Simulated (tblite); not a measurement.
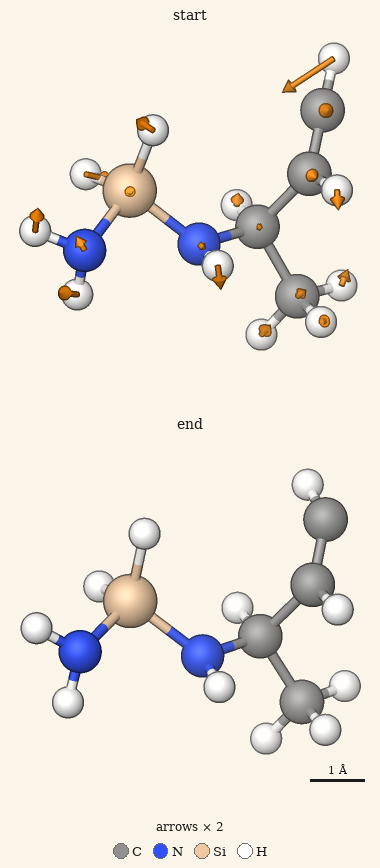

The structure of C$_{4}$H$_{11}$N$_{2}$Si (multiplicity 2) before (top) and after (bottom) a relaxation, at one scale. The orange arrows give the displacements, 2 times their true length.

Style: ball-and-stick. Shown at a tilt.

Level of theory: tblite 0.8.0, GFN2-xTB geometry optimisation, gas phase. 

> Describe what moved and what it gained.

Over 96 geometry steps the energy falls by 13.8 kcal/mol. The largest move after the best rigid fit is that of an H atom, 0.60 Å. Largest moves by element: H 0.60 Å, C 0.28 Å, N 0.17 Å, Si 0.11 Å. Near-neighbour distances that change, for instance: C–C 1.504 → 1.549 Å, N–Si 1.683 → 1.723 Å, C–H 1.115 → 1.089 Å, C–N 1.449 → 1.427 Å. Among the angles between lasting bonds that change: C–C–H 179.1° → 135.3°, Si–N–H 107.0° → 118.1°, N–Si–H 108.2° → 117.6°. Cost: 0.53 s on 1 thread of Arm Neoverse V2 (shared host).
